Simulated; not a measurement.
**Single-point calculation, with input and output: Ca3GeO**

The run: single-point calculation of Ca3GeO (Pm-3m, 5 atoms in the cell). Method and program: DFT, PBE, plane waves, PAW, no spin polarisation.

The structure was built on a prototype by a generator; it need not be a known phase. Some settings of this run were made unusual or wrong on purpose. Figures and captions count atoms from 1; the log counts them from 0 in places.

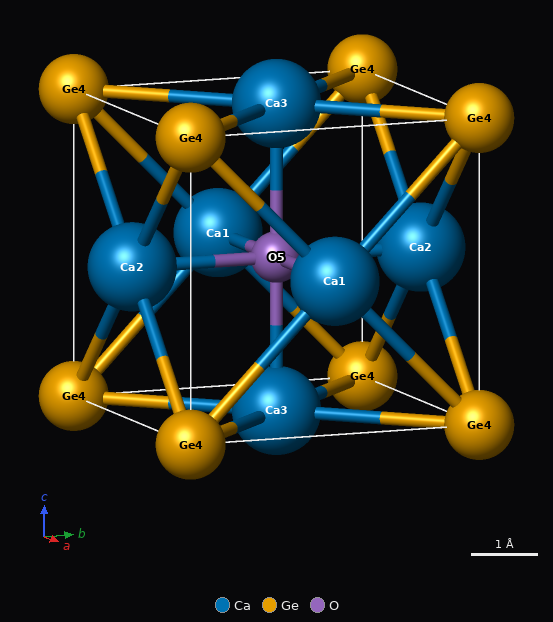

Figure 1. The structure as given in the input (ball-and-stick view of the cell of the calculation, seen slightly off an axis; atoms are numbered from 1 in the order of the input). An atom can appear more than once, as a periodic image.

### Input
```yaml
crystal:
  lattice:
    - [4.7279979668, 0.0, 0.0]
    - [0.0, 4.7279979668, 0.0]
    - [0.0, 0.0, 4.7279979668]
  atoms:
    - { symbol: Ca, position: [0.0, 0.5, 0.5] }
    - { symbol: Ca, position: [0.5, 0.0, 0.5] }
    - { symbol: Ca, position: [0.5, 0.5, 0.0] }
    - { symbol: Ge, position: [0.0, 0.0, 0.0] }
    - { symbol: O, position: [0.5, 0.5, 0.5] }
basis:
  ecutwfc: 420
  ecutrho_ratio: 4
kpoints:
  mp_grid: { grid: [1, 1, 1] }
hamiltonian:
  xc: pbe
scf:
  occupations: { method: gaussian, width: 0.05 }
  max_iter: 80
output:
  forces: true
  stress: true
```

Hardware: 4 threads of Arm Neoverse V1, 24 GiB of memory available, shared host.

Run as:
```bash
dft run input.yaml --threads 4 --pin off --max-ram 8192MiB --backend cpu --events-out ev --progress --plain --runs-dir out
```

### Output
```
Engine: dft, aarch64-unknown-linux-gnu
Pseudopotentials: kind: paw
Pseudopotential: Ca, paw, valence charge 10, recommended cutoff 420 eV (normal), Ca.paw
Pseudopotential: Ge, paw, valence charge 14, recommended cutoff 420 eV (normal), Ge.paw
Pseudopotential: O, paw, valence charge 6, recommended cutoff 420 eV (normal), O.paw
Functional definition: PBE
  parameter kappa = 0.804
  parameter beta = 0.06672455060314922
  exchange = pbe_x(kappa = kappa, mu = beta*pi^2/3)
  correlation = pbe_c(beta = beta)
Crystal: 5 atoms, lattice volume = 105.690 Å³
Basis set: ecut = 420 eV, 2103 PW (Γ), exchange–correlation on 64×64×64 points (8 copies of the dense FFT grid, shifted against one another)
Bands: 30, of which v1, the nominal top of the filled ones, is band 25 counted from 1 (24 counted from 0)
Symmetry: 48 space group operations
Space group: Pm-3m (ITA 221), of the structure as read, at distance tolerance 4.7e-5 Å
k-points: 1
Non-local potential: Ca, projectors of the file, l = 0: 3, l = 1: 2, l = 2: 2
Non-local potential: Ge, projectors of the file, l = 0: 2, l = 1: 2, l = 2: 3, l = 3: 1
Non-local potential: O, projectors of the file, l = 0: 2, l = 1: 2, l = 2: 1
PAW form: soft (Blöchl's): semilocal exchange-correlation on the pseudo side does not see the compensation charge
PAW one-centre angular grid: Ca, 110 points (default); XC on 64 Gauss nodes
PAW one-centre angular grid: Ge, 590 points (default); XC on 64 Gauss nodes
PAW one-centre angular grid: O, 110 points (default); XC on 64 Gauss nodes
Initial density: superposition of atomic densities (neutral atoms: chi_scale 0, normalization atom), corrected by the library's trained network
Initial wavefunctions: pseudopotential atomic-orbital guess
Functional: x = pbe(κ = 0.804, μ = 0.2195149727645171), c = pbe(β = 0.06672455060314922)
SCF iter   1: F=—  HF=-10306.445358 eV  |F-HF|=—  |Δ(HF+E_count)|=         —  Δρ=3.78e-2  dr2=1.72e0  ethr=1.77e-3  ⟨swp⟩=10.0  Hψ=155  notcnv=0
preconditioner: auto → Resta (q_TF=auto, 2.408 Å⁻¹)  ε∞=3.3  [insulator: Δε(μ)=0.719 eV  Ē_g=15.669 eV  σ=0.050 eV  W_gap=0.57  n_scr=26 (ndim 8)  ℏωp=24.0 eV  f_vac=0.000  D(μ)=108.62/eV (n_scr^D=4552)  ε∞_Penn≈3.3]
SCF iter   2: F=—  HF=-10306.201890 eV  |F-HF|=—  |Δ(HF+E_count)|=   2.43e-1  Δρ=2.04e-2  dr2=7.79e-1  ethr=1.77e-3  ⟨swp⟩=2.0  Hψ=48  notcnv=0
SCF iter   3: F=—  HF=-10306.198971 eV  |F-HF|=—  |Δ(HF+E_count)|=   2.92e-3  Δρ=5.37e-3  dr2=2.86e-2  ethr=1.56e-3  ⟨swp⟩=1.0  Hψ=38  notcnv=0
SCF iter   4: F=—  HF=-10306.204252 eV  |F-HF|=—  |Δ(HF+E_count)|=   5.28e-3  Δρ=9.14e-3  dr2=2.11e-1  ethr=5.72e-5  ⟨swp⟩=3.0  Hψ=57  notcnv=0
SCF iter   5: F=—  HF=-10306.203772 eV  |F-HF|=—  |Δ(HF+E_count)|=   4.81e-4  Δρ=7.15e-3  dr2=1.36e-1  ethr=5.72e-5  ⟨swp⟩=1.0  Hψ=30  notcnv=0
SCF iter   6: F=—  HF=-10306.201841 eV  |F-HF|=—  |Δ(HF+E_count)|=   1.93e-3  Δρ=1.20e-3  dr2=2.62e-3  ethr=5.72e-5  ⟨swp⟩=1.0  Hψ=30  notcnv=0
SCF iter   7: F=—  HF=-10306.201946 eV  |F-HF|=—  |Δ(HF+E_count)|=   1.05e-4  Δρ=7.22e-4  dr2=1.03e-3  ethr=5.23e-6  ⟨swp⟩=1.0  Hψ=30  notcnv=0
SCF iter   8: F=—  HF=-10306.201993 eV  |F-HF|=—  |Δ(HF+E_count)|=   4.66e-5  Δρ=3.37e-4  dr2=2.44e-4  ethr=2.07e-6  ⟨swp⟩=1.0  Hψ=30  notcnv=0
SCF iter   9: F=—  HF=-10306.201996 eV  |F-HF|=—  |Δ(HF+E_count)|=   3.63e-6  Δρ=6.62e-5  dr2=9.21e-6  ethr=4.87e-7  ⟨swp⟩=1.0  Hψ=30  notcnv=0
SCF iter  10: F=—  HF=-10306.202036 eV  |F-HF|=—  |Δ(HF+E_count)|=   3.96e-5  Δρ=4.54e-5  dr2=2.20e-6  ethr=1.84e-8  ⟨swp⟩=2.0  Hψ=57  notcnv=0
SCF iter  11: F=—  HF=-10306.202036 eV  |F-HF|=—  |Δ(HF+E_count)|=   6.47e-8  Δρ=3.21e-5  dr2=1.12e-6  ethr=4.40e-9  ⟨swp⟩=1.0  Hψ=30  notcnv=0
SCF iter  12: F=—  HF=-10306.202036 eV  |F-HF|=—  |Δ(HF+E_count)|=   2.13e-7  Δρ=1.51e-5  dr2=3.10e-7  ethr=2.24e-9  ⟨swp⟩=1.0  Hψ=30  notcnv=0
SCF iter  13: F=-10306.202036 eV  HF=-10306.202036 eV  |F-HF|=1.92e-8  |Δ(HF+E_count)|=   4.58e-8  Δρ=3.19e-6  dr2=2.73e-8  ethr=2.11e-10  ⟨swp⟩=4.0  Hψ=96  notcnv=0
SCF 1 converged in 13 iterations: F = -10306.202036 eV  dr2 = 2.73e-8
  greatest PAW one-centre occupation: 0.998 electrons in one spin orbital (limit 2), on the Ge atom at site 3 (counted from 0), in its partial waves of l = 2
```

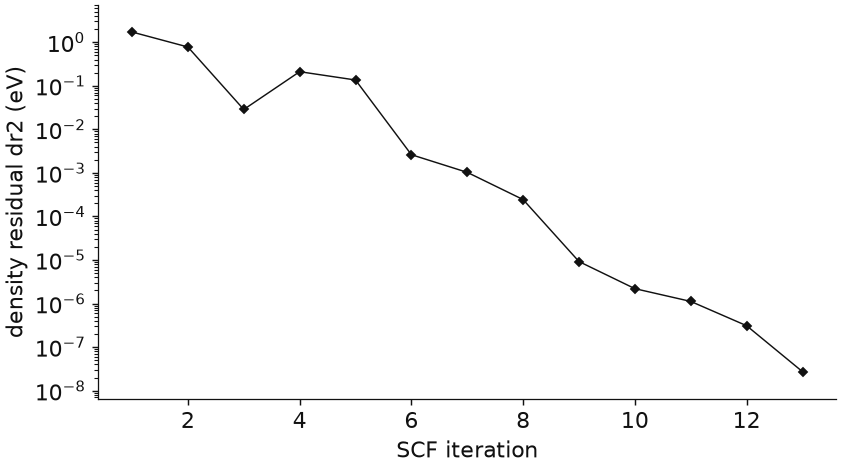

Figure 2. Convergence of the self-consistent field: density residual dr2 against the SCF iteration. The residual comes down, with one marked jump up, by a factor of about 7, at step 4.

```
SCF converged after 13 iterations
Free energy (F): -10306.202036 eV
Harris-Foulkes:  -10306.202036 eV  (|F-HF|=1.92e-8)
Internal energy: -10306.066400 eV  (E = F + TS)
E sigma→0 (E₀):  -10306.134218 eV
Entropy (-TS):   -0.135636 eV (-27.127 meV/atom)
Fermi energy:    9.058874 eV
--- Per-component energies (eV) ---
  E_band       = -503.171745
  E_kinetic    = 1140.535413
  E_local      = -4826.081975  (includes V_loc(G=0)·N_el)
  E_nonlocal   = 661.199139
  E_hartree    = 1873.257359
  E_xc         = -563.082282
  E_vxc        = -675.189624  (∫ρ·V_xc dr)
  E_paw        = -4758.181344  (= ΣΔE_a)
  E_vpaw       = -550.153906  (= ΣTr[D̂ρ^β])
  E_aug_tail   = 0.002883  (compensation charges beyond the density's cutoff)
  E_ewald      = -3833.715593
  E_smearing   = -0.135636  (= −TS)
  E_closure    = -0.000000  (closes the sum)
  Σ components = -10306.202036   (vs F -10306.202036, Δ=0.00e0)
--- Forces (eV/Å), atoms counted from 1 ---
  atom   1  Ca     0.00000000     0.00000000    -0.00000000
  atom   2  Ca     0.00000000     0.00000000     0.00000000
  atom   3  Ca     0.00000000    -0.00000000     0.00000000
  atom   4  Ge    -0.00000000    -0.00000000     0.00000000
  atom   5  O     -0.00000000    -0.00000000     0.00000000
  max |Σ_I F_I| component: 1.77e-24 eV/Å
--- Stress (GPa, compression-positive) ---
       16.197619       0.000000       0.000000
        0.000000      16.197619       0.000000
        0.000000       0.000000      16.197619
  P = ⅓ Tr σ = 16.1976 GPa (161.976 kbar)
```

### What the run reported

| quantity | value |
| --- | --- |
| outcome | converged |
| space group (tolerance 0.01 Å) | Pm-3m (221) |
| electrons treated | 50 |
| free energy | −10306.2020 eV |
| Fermi energy | 9.059 eV |
| pressure | 16.20 GPa |
| largest force (length of the vector) | under 0.001 eV/Å |
| peak memory | 0.29 GiB |

### What went wrong

This input holds a deliberate fault: one k-point for a small cell (`kpoints.mp_grid.grid`). One point cannot sample the zone of a small cell. The run converged all the same; its numbers are those of the faulty input and shouldn't be used.

Timing: the run behind this (5 atoms in its input) took 0.41 s on 4 threads of Arm Neoverse V1. The machine was shared with other jobs. The program was a development build.
